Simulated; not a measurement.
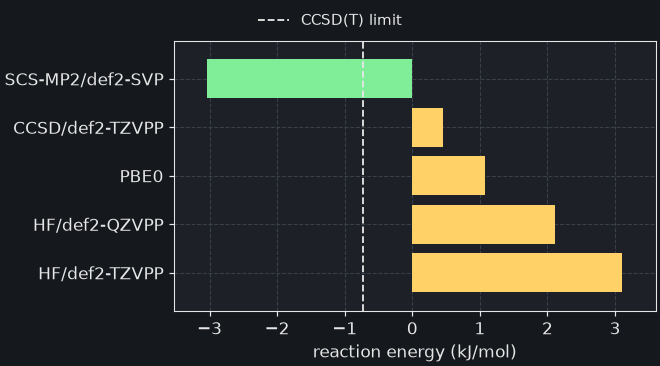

Electronic reaction energy of MgH₂O ([OH][MgH]) + CH₄O (CO) → CH₄MgO (C[O][MgH]) + H₂O (O) (SMILES in brackets) at several levels (functionals in def2-TZVPP unless a basis is named), isolated molecules at PBE0-D4 triple-zeta geometries, minima by their frequencies, no zero-point or thermal terms. The line is frozen-core CCSD(T) at the basis limit (MP2 extrapolated from triple and quadruple zeta, plus CCSD(T) less MP2 in a smaller set). The distance of SCS-MP2/def2-SVP and CCSD/def2-TZVPP to the limit includes basis error.

**What range do the values span, the line included?**

From −3.0 kJ/mol (SCS-MP2/def2-SVP) to 3.1 kJ/mol (HF/def2-TZVPP).

**Which level comes closest to the line (CCSD(T) limit), and which misses most?**

Closest CCSD/def2-TZVPP (0.5 kJ/mol), against −0.7 kJ/mol; farthest HF/def2-TZVPP (3.1 kJ/mol).

Known limits of this run: outer-core shells are correlated without core-valence functions, which makes the correlated values less sure.
